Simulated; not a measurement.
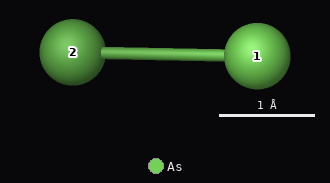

**Figure 1.** The starting structure (ball-and-stick view, seen at a tilt; atoms are numbered from 1 in the order of the input).

**Run report: As2, geometry relaxation**

- system: As2
- method: wB97X-V/def2-SVP, RKS

The geometry comes from this level: PBE0-D4/def2-TZVP. Figures and captions count atoms from 1; the log counts them from 0 in places.

### The input
```yaml
crystal:
  periodic: [false, false, false]
  atoms:
    - symbol: As
      position_ang: [0.000000, -0.000000, 0.002480]
    - symbol: As
      position_ang: [-0.000000, 0.000000, 2.091490]
basis:
  gaussian:
    orbitals: def2-SVP
hamiltonian:
  xc: {name: wB97X-V}
relax: {}
```

Machine: 1 thread of Arm Neoverse V2, 24 GiB of memory available, shared host.

Launch command:
```bash
dft run job.yaml --threads 1 --pin off --max-ram 3480MiB --events-out events.jsonl --progress --plain --runs-dir runs
```

### The program's output
```
The last accepted step is kept in runs//last_step.txt (removed where the run ends without a failure and the disk answers)
Functional definition: wB97X-V
  name "wB97X-V"
  parameter omega = 0.3/bohr
  parameter cx = 0.167
  parameter cx1 = 0.603
  parameter cx2 = 1.194
  parameter css0 = 0.556
  parameter css1 = -0.257
  parameter cos0 = 1.219
  parameter cos1 = -1.850
  parameter b = 6.0
  parameter c = 0.01
  exchange = spin_sum(e_x_unif_sr(omega)*poly(b97_u_x, 1 - cx, cx1, cx2)) + cx*exact_x_sr(omega) + exact_x_lr(omega)
  correlation = spin_sum(e_c_pw_same_spin*poly(b97_u_same, css0, css1))
      + integral(e_c_pw_opposite_spin*poly(b97_u_opposite, cos0, cos1)) + vv10(b, c)
656 factors; integrals over basis functions are off by at most 1.8e-4 eV
159 factors; integrals over basis functions are off by at most 9.6e-7 eV
mean field evaluation 1: about -121656.1146 eV, gradient 8.7e0 eV
mean field evaluation 2: about -121656.1812 eV, gradient 5.6e0 eV
mean field evaluation 4: about -121656.2069 eV, gradient 6.4e-2 eV
mean field evaluation 8: about -121656.2097 eV, gradient 3.0e-4 eV
mean field -121656.20969139 eV, -4470.7832446181 hartree, gradient 3.5e-6 eV, S^2 0.000000; 0 other end points of the search recorded, 0 dependent functions left out
the calculation of the forces begins
reference -121656.20969030 eV, -4470.7832445779 hartree; 33, 33 occupied and 31, 31 virtual orbitals, 656 factors
relax step   1: F+E_penalty+E_count = -121656.20969139 eV  Δ(F+E_penalty+E_count) = +0.000e0 eV  max|allowed force component| = 7.760e-1 eV/Å  Δτ_max = 0.0000 Å  (28 SCF iters, accepted)
these checks for a lower state are left out or cut short: starts, cluster_reference, orbital_swaps, neighbouring_geometries, increment
656 factors; integrals over basis functions are off by at most 1.8e-4 eV
159 factors; integrals over basis functions are off by at most 9.6e-7 eV
mean field evaluation 16: about -121656.2121 eV, gradient 9.1e-3 eV
mean field -121656.21427724 eV, -4470.7834131448 hartree, gradient 1.6e-5 eV, S^2 0.000000; 0 other end points of the search recorded, 0 dependent functions left out
the calculation of the forces begins
reference -121656.21427615 eV, -4470.7834131048 hartree; 33, 33 occupied and 31, 31 virtual orbitals, 656 factors
relax step   2: F+E_penalty+E_count = -121656.21427724 eV  Δ(F+E_penalty+E_count) = -4.586e-3 eV  max|allowed force component| = 5.810e-1 eV/Å  Δτ_max = 0.0198 Å  (28 SCF iters, accepted)
these checks for a lower state are left out or cut short: starts, cluster_reference, orbital_swaps, neighbouring_geometries, increment
656 factors; integrals over basis functions are off by at most 1.8e-4 eV
159 factors; integrals over basis functions are off by at most 9.6e-7 eV
mean field -121656.21892152 eV, -4470.7835838191 hartree, gradient 1.2e-5 eV, S^2 0.000000; 0 other end points of the search recorded, 0 dependent functions left out
the calculation of the forces begins
reference -121656.21892043 eV, -4470.7835837790 hartree; 33, 33 occupied and 31, 31 virtual orbitals, 656 factors
relax step   3: F+E_penalty+E_count = -121656.21892152 eV  Δ(F+E_penalty+E_count) = -4.644e-3 eV  max|allowed force component| = 9.798e-3 eV/Å  Δτ_max = 0.0079 Å  (29 SCF iters, accepted)
656 factors; integrals over basis functions are off by at most 1.8e-4 eV
159 factors; integrals over basis functions are off by at most 9.6e-7 eV
mean field evaluation 32: about -121656.2164 eV, gradient 6.6e-2 eV
```

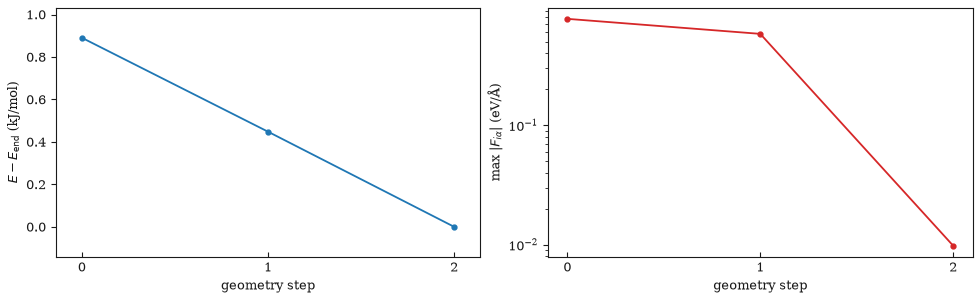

**Figure 2.** Progress of the relaxation, step by step (the first geometry is step 0 here and step 1 in the log). The largest moves after the best rigid fit, 0.012 Å, are those of As1 and As2. Among the contacts that change: As1–As2 2.089 → 2.065 Å. Over 2 geometry steps the energy falls by 0.89 kJ/mol. The largest force component goes from 0.78 to 0.0098 eV/Å. (Atoms are counted from 1 in the order of the input.)

```
mean field -121656.21892152 eV, -4470.7835838191 hartree, gradient 1.2e-5 eV, S^2 0.000000; 1 other end points of the search recorded, 0 dependent functions left out
the calculation of the forces begins
reference -121656.21892043 eV, -4470.7835837790 hartree; 33, 33 occupied and 31, 31 virtual orbitals, 656 factors
Total energy: -121656.21892043 eV, -4470.7835837790 hartree
Atom 0 at    -0.000000    -0.000000     0.014329 Å, force     0.000000     0.000000    -0.009798 eV/Å
Atom 1 at     0.000000     0.000000     2.079641 Å, force     0.000000     0.000000     0.009798 eV/Å
Dipole moment:     0.000000     0.000000    -0.000000 e Å
```

### Trajectory as extended XYZ (Å, eV, eV/Å), 3 frames, from step=1 to step=3
```
2
Properties=species:S:1:pos:R:3:forces:R:3 step=1 energy=-121656.20969
As    0.0000    0.0000    0.0025    0.0000   0.0000   0.7760
As    0.0000    0.0000    2.0915    0.0000   0.0000  -0.7760
2
Properties=species:S:1:pos:R:3:forces:R:3 step=2 energy=-121656.21428
As    0.0000    0.0000    0.0223    0.0000   0.0000  -0.5810
As    0.0000    0.0000    2.0717    0.0000   0.0000   0.5810
2
Properties=species:S:1:pos:R:3:forces:R:3 step=3 energy=-121656.21892
As    0.0000    0.0000    0.0143    0.0000   0.0000  -0.0098
As    0.0000    0.0000    2.0796    0.0000   0.0000   0.0098
```

### Key numbers

- outcome: converged
- total energy: −4470.783584 hartree
- basis functions: 64
- largest force: 0.010 eV/Å
- SCF solution under orbital rotations: stable
- dipole moment: 0.00 D
- wall time: 14 s
- peak memory: 0.17 GiB
